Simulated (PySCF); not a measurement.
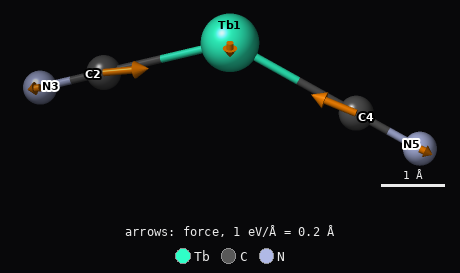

Starting geometry of TbC₂N₂ (charge +2) with the computed forces as orange arrows. A ball-and-stick model, seen at a tilt.

Method: RKS PBE0, Tb lcecp-2-SVP with ECP53, C def2-SVP, N def2-SVP; non-relativistic Hamiltonian with scalar-relativistic core potentials; density fitting in PySCF.

Input
```
mol = gto.M(atom='''
Tb     0.00000     0.00000    -0.29692
C      2.11580    -0.00000     0.64998
N      3.18370    -0.00000     1.12788
C     -2.11580     0.00000     0.64998
N     -3.18370     0.00000     1.12788''',
    basis={'Tb': 'lcecp-2-SVP', 'C': 'def2-SVP', 'N': 'def2-SVP'},
    ecp={'Tb': 'lcecp-2-SVP'},
    charge=2, spin=0)
mf = dft.RKS(mol, xc='PBE0')
mf.grids.atom_grid = (50, 194)  # f atoms: at least (60, 302), unpruned
mf = mf.density_fit()  # Tb AutoAux, C def2-universal-JKFIT, N def2-universal-JKFIT
mf.conv_tol = 1e-08; mf.max_cycle = 55
mf.kernel(dm0)
# quasi-Newton relaxation in Cartesian coordinates to a largest gradient under 0.00045 Eh/bohr, steps kept in the point group
```

Command:
```bash
OMP_NUM_THREADS=2 python run.py
```

Is this structure relaxed? If not, where do the atoms go?

Answer. It isn't relaxed: the largest force vector, on C atoms, is 3.95 eV/Å. The final displacements have little in common with the starting forces (cosine between the two patterns 0.26). The largest moves after the best rigid fit, 0.82 Å, are those of N3 and N5. Largest moves by element: N 0.82 Å, C 0.57 Å, Tb 0.51 Å. Near-neighbour distances that change, for instance: Tb1–C2 2.318 → 2.106 Å, C2–N3 1.170 → 1.181 Å. Bond angles that change, for instance: C2–Tb1–C4 131.8° → 94.7°. The energy falls by 24.3 kcal/mol in 14 geometry steps. Largest force component: 3.8 eV/Å at the start, 0.022 eV/Å at the end. Cost: 81 s on 2 threads of Arm Neoverse V1 (shared host), peak memory 0.68 GiB.
